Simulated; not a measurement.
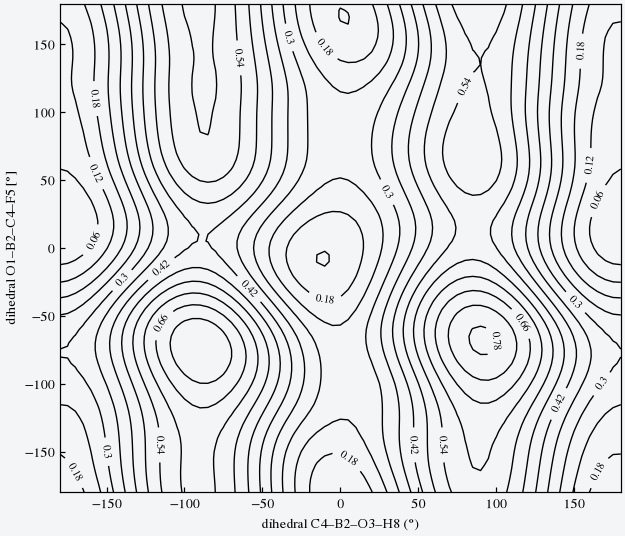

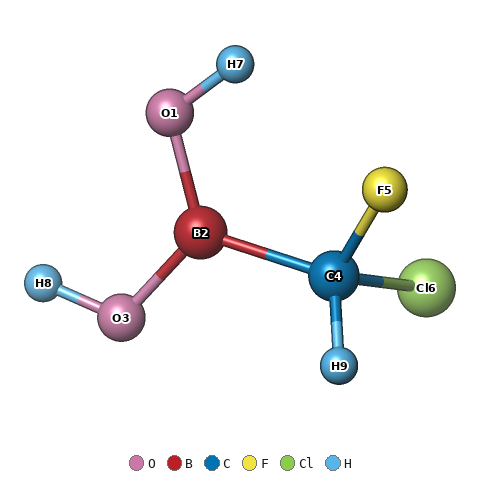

Energy landscape of CH3BClFO2, SMILES OB(O)C(F)Cl. First axis: dihedral C4–B2–O3–H8. Second axis: dihedral O1–B2–C4–F5. Nothing is relaxed (all other coordinates rigid). Grid: 18 × 18 points. All energies are given in eV relative to the relaxed molecule at the same level. The calculation used RKS B3LYP-D4/def2-SVP.

The picture shows contour lines labelled in eV. Between grid points the surface is interpolated. The second picture is the structure at the lowest point.

> Describe this landscape.

The lowest grid point is at dihedral C4–B2–O3–H8 = −180°, dihedral O1–B2–C4–F5 = 20°, 0.0017 eV from the relaxed molecule at the same level. Higher local minima lie near dihedral C4–B2–O3–H8 = 0°, dihedral O1–B2–C4–F5 = −180° (0.12 eV above the lowest at that grid point); dihedral C4–B2–O3–H8 = −20°, dihedral O1–B2–C4–F5 = 0° (0.13 eV above the lowest at that grid point). The highest grid point, dihedral C4–B2–O3–H8 = 100°, dihedral O1–B2–C4–F5 = −60°, lies 0.77 eV above the lowest. Round the minimum the two coordinates are weakly coupled (coupling −0.08 in units of the two stiffnesses). At the lowest point F5···H7 is 2.28 Å, a hydrogen-bond distance.

The input of one point:

```yaml
crystal:
  periodic: [false, false, false]
  atoms:
    - { symbol: O, position_ang: [1.460763, -0.641573, -0.336602] }
    - { symbol: B, position_ang: [0.212876, -0.495266, 0.173014] }
    - { symbol: O, position_ang: [-0.294184, -1.357337, 1.081992] }
    - { symbol: C, position_ang: [-0.698957, 0.722991, -0.31226] }
    - { symbol: F, position_ang: [-0.230445, 1.200797, -1.518024] }
    - { symbol: Cl, position_ang: [-0.560115, 2.029357, 0.933659] }
    - { symbol: H, position_ang: [1.66251, 0.034482, -0.999081] }
    - { symbol: H, position_ang: [0.326235, -2.060854, 1.31616] }
    - { symbol: H, position_ang: [-1.77273, 0.509938, -0.41501] }
basis:
  gaussian: { orbitals: def2-SVP }
hamiltonian:
  xc: { name: B3LYP }
  dispersion: d4
output:
  forces: true
```

Time for the 324 points that were run: 26 min on 1 thread of Arm Neoverse V1, on a shared host.
